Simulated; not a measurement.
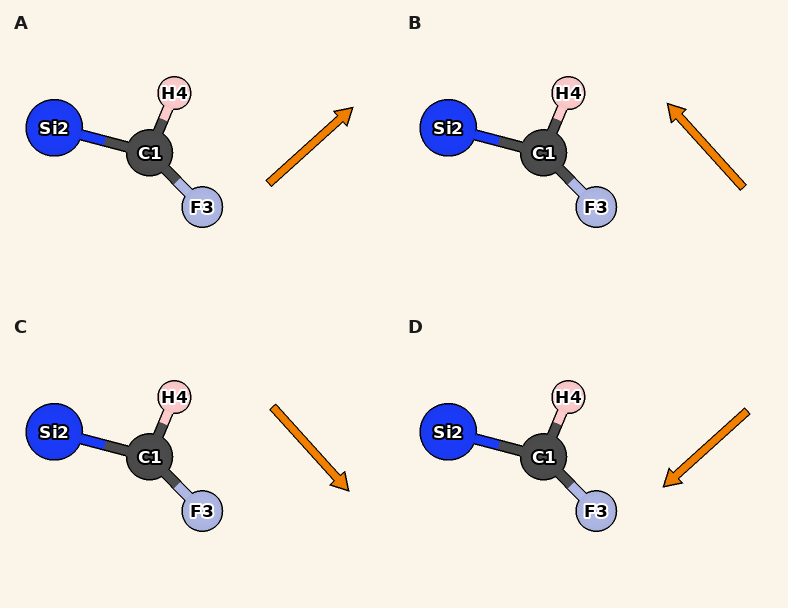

The same molecule four times, each with an arrow. The computed structure is the end point of a PBE-D4/def2-SVP optimisation. No frequency run is at hand to confirm it as a minimum. Properties computed with RKS PBE-D4/def2-SVP.

Which arrow points along the dipole moment, from the negative to the positive end?

B. The dipole moment is 0.62 D; it points from the side of F3 to the side of Si2 (the outermost atoms at the two ends).

Cost: the run behind this (4 atoms in its input) took 25 s of wall time on 2 threads of Arm Neoverse V1. The host was shared, so the time is rough. The program was a development build.
